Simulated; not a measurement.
```sh
dft run in.yaml --threads 2 --pin off --events-out ev --progress --plain --max-ram 4352MiB
```

```yaml
crystal:
  periodic: [false, false, false]
  atoms:
    - {symbol: B, position_ang: [-0.090860, 0.024182, -0.046401]}
    - {symbol: S, position_ang: [1.417523, -0.377353, 0.723844]}
    - {symbol: H, position_ang: [-1.142036, -0.535436, 0.227556]}
    - {symbol: H, position_ang: [-0.184626, 0.888607, -0.904989]}
basis:
  gaussian: {orbitals: "def2-TZVPPD.json"}
total_charge: -1
hamiltonian: {xc: pbe0, dispersion: d4}
output: {orbitals: {seedname: orbitals}}
```

Describe the molecule in this file.

Formula BH2S(-). As SMILES it reads `B[S-]`. Among its groups: B–H bond. The point group is C2v. All atoms lie on one plane. Coordination: 1 B trigonal planar.

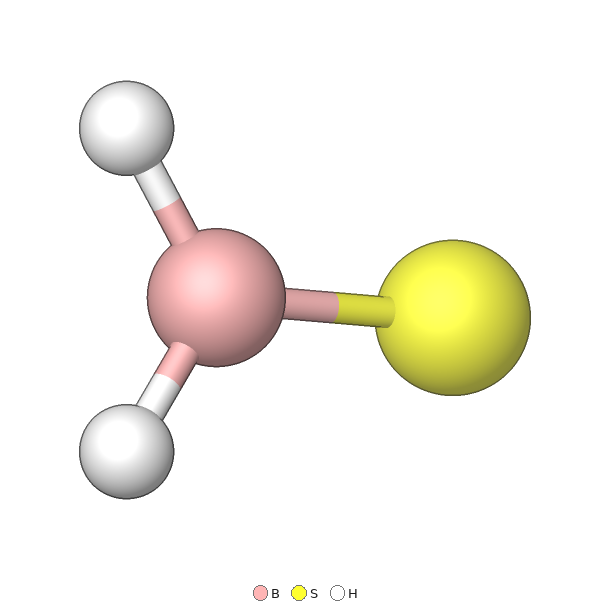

Run time: the PBE0-D4/def2-TZVPPD run behind this (4 atoms in its input) took 0.9 s (wall time) on 2 threads of Arm Neoverse V1. The host was shared, and the program was a development build.
